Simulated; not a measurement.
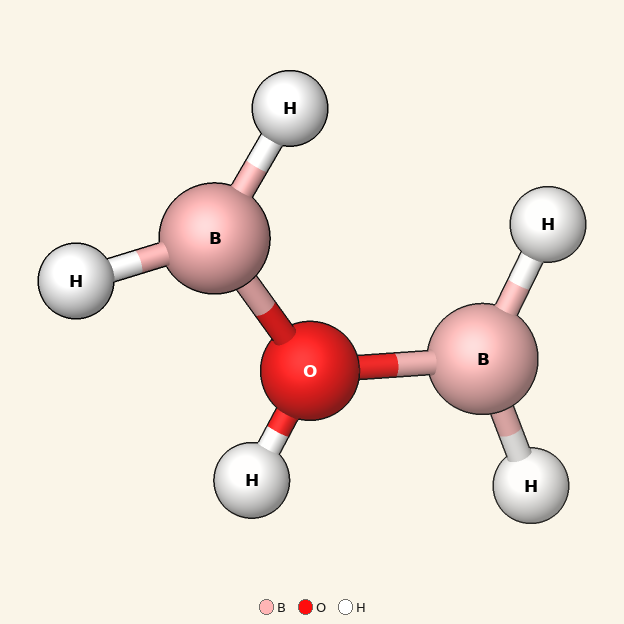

The species has charge +1 and is a spin singlet. The geometry was computed by an optimisation with PBE0-D4/def2-TZVP. No frequency run is at hand to confirm it as a minimum. Properties computed with RKS PBE-D4/def2-TZVPP.

Q: Give the dispersion correction at this level.

A: −6.8 kJ/mol.

Cost: the PBE-D4/def2-TZVPP run behind this (8 atoms in its input) took 1.5 s of wall time on 2 threads of Arm Neoverse V1. The host was shared with other jobs. The program was a development build.
